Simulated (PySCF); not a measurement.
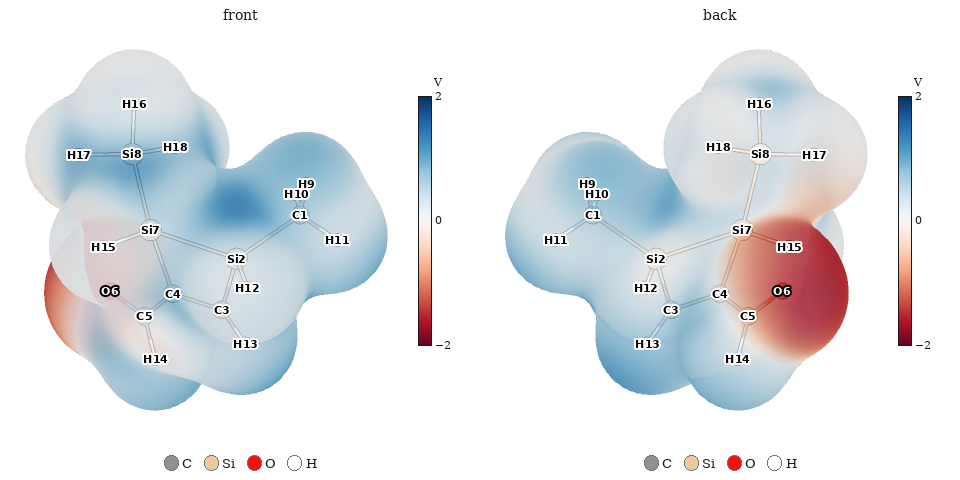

C4H10OSi3. The molecular electrostatic potential painted on the density surface at 0.002 e/bohr³, seen from the front and from behind; red is negative and blue positive.

Geometry: GFN2-xTB.

Method: PBE0/pcSseg-1, SCF density, gas phase, non-relativistic (PySCF 2.14.0).

| atom | x (Å) | y (Å) | z (Å) |
| --- | --- | --- | --- |
| C | -1.9928 | 1.9285 | 0.3215 |
| Si | -1.0706 | 1.0146 | -1.0727 |
| C | -1.2714 | -0.8778 | -0.9302 |
| C | -0.0261 | -1.3295 | -0.6931 |
| C | 0.3657 | -2.6893 | -0.4108 |
| O | 1.3815 | -2.9851 | 0.1796 |
| Si | 1.1199 | 0.2058 | -0.6280 |
| Si | 2.3361 | 0.3663 | 1.3342 |
| H | -1.7955 | 2.9951 | 0.2809 |
| H | -1.6838 | 1.5719 | 1.2994 |
| H | -3.0675 | 1.7922 | 0.2442 |
| H | -1.6190 | 1.5077 | -2.3507 |
| H | -2.1429 | -1.5189 | -0.9614 |
| H | -0.3266 | -3.4790 | -0.7762 |
| H | 1.9708 | 0.1628 | -1.8380 |
| H | 2.8116 | 1.7499 | 1.4815 |
| H | 3.5107 | -0.4992 | 1.4014 |
| H | 1.4912 | 0.0901 | 2.5000 |

**Describe the electrostatic potential map.**

The most negative region (about −1.7 V) lies over O6, the most positive (about +1.3 V) over Si2. O6 is a likely acceptor of a hydrogen bond.

**What dipole moment does the calculation give?**

Its dipole moment is 3.16 D.

The PBE0/pcSseg-1 NMR shielding run behind this (18 atoms in its input) took 2.8 min of wall time on one thread of Intel Xeon at 2.5 GHz, with a peak memory of 0.94 GiB. The host was shared, so the time is rough.
